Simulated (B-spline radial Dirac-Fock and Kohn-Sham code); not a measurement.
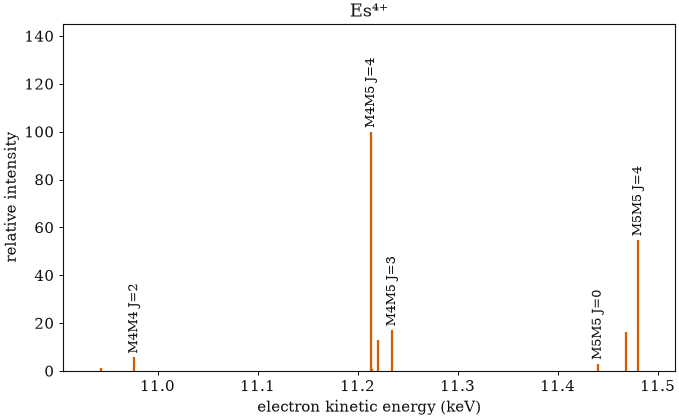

The Auger multiplet of an L3 hole with both final holes in M45, lines labelled by the leading pair of holes and J, as sticks. Kinetic energies count from the vacuum level; very weak lines are left out. Lines are named by their largest jj component, which in light atoms can differ from the customary names. It refers to einsteinium in charge state +4 (Es⁴⁺), configuration [Rn] 5f9. Method: Dirac–Fock ΔSCF energies in intermediate coupling of the two holes, Coulomb rates, valence shells as spectators (computed with a radial B-spline solver).

How wide is the L3 level from this decay?

1.44 eV from this multiplet.

Which line is strongest?

L3-M4M5 J=4 at 11.21 keV, 47 % of the multiplet.
